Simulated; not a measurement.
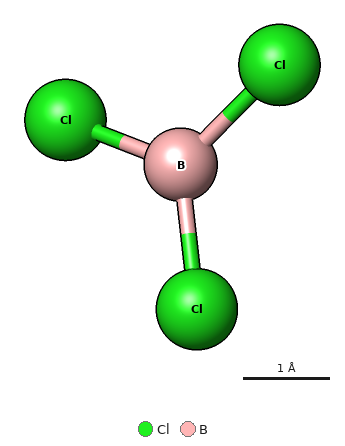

Fig. 1: The structure as given in the input (ball-and-stick view, seen at a tilt). Bond lengths as drawn: B–Cl 1.75 Å.

# Single-point calculation of BCl3

System: BCl3, SMILES ClB(Cl)Cl.
Method: MP2/def2-TZVP, RHF.

The geometry was optimised with B3LYP/def2-SVP.

The input
```yaml
crystal:
  periodic: [false, false, false]
  atoms:
    - symbol: Cl
      position_ang: [-0.260091, 0.520663, 1.651879]
    - symbol: B
      position_ang: [0.000142, 0.000099, -0.000007]
    - symbol: Cl
      position_ang: [0.949728, -1.434824, -0.326676]
    - symbol: Cl
      position_ang: [-0.689789, 0.914052, -1.325186]
basis:
  gaussian:
    orbitals: def2-TZVP
correlation:
  method: mp2
  frozen_orbitals: {B: 1, Cl: 5}
```

Run on 1 thread of Intel Xeon @ 2.50GHz (Skylake/Cascade Lake), 12 GiB of memory available, shared host.

Command:
```bash
dft run molecule.yaml --threads 1 --pin off --max-ram 3480MiB --events-out events.jsonl --progress --plain --runs-dir runs
```

What the program printed
```
Functional definition: HF
  name "HF"
  exchange = exact_x
  correlation = 0
847 factors; integrals over basis functions are off by at most 4.7e-4 eV
mean field evaluation 1: about -38185.6506 eV, gradient 1.9e1 eV
mean field evaluation 2: about -38185.8489 eV, gradient 2.0e1 eV
mean field evaluation 4: about -38187.1343 eV, gradient 2.3e0 eV
mean field evaluation 8: about -38187.1653 eV, gradient 1.3e-1 eV
mean field -38187.16544696 eV, -1403.3524459853 hartree, gradient 1.5e-6 eV, S^2 0.000000; 0 other end points of the search recorded, 0 dependent functions left out
16 core orbitals not correlated: weight in the atoms' cores, before any rotation towards them, 1.000 or more for the frozen orbitals, at most 0.000 for the correlated occupied ones
reference -38187.16544696 eV, -1403.3524459853 hartree; 12, 12 occupied and 114, 114 virtual orbitals, 847 factors
second order -17.70485659 eV of doubles, -0.00000000 eV of singles
Total energy: -38204.87030355 eV, -1404.0030874643 hartree
```

Summary

| quantity | value |
| --- | --- |
| outcome | converged |
| total energy | −1404.003087 hartree |
| SCF energy | −1403.352446 hartree |
| MP2 energy | −1404.003087 hartree |
| correlation energy | −0.650641 hartree |
| basis functions | 142 |
| SCF solution under orbital rotations | stable |
| wall time | 4.2 s |
| peak memory | 0.24 GiB |
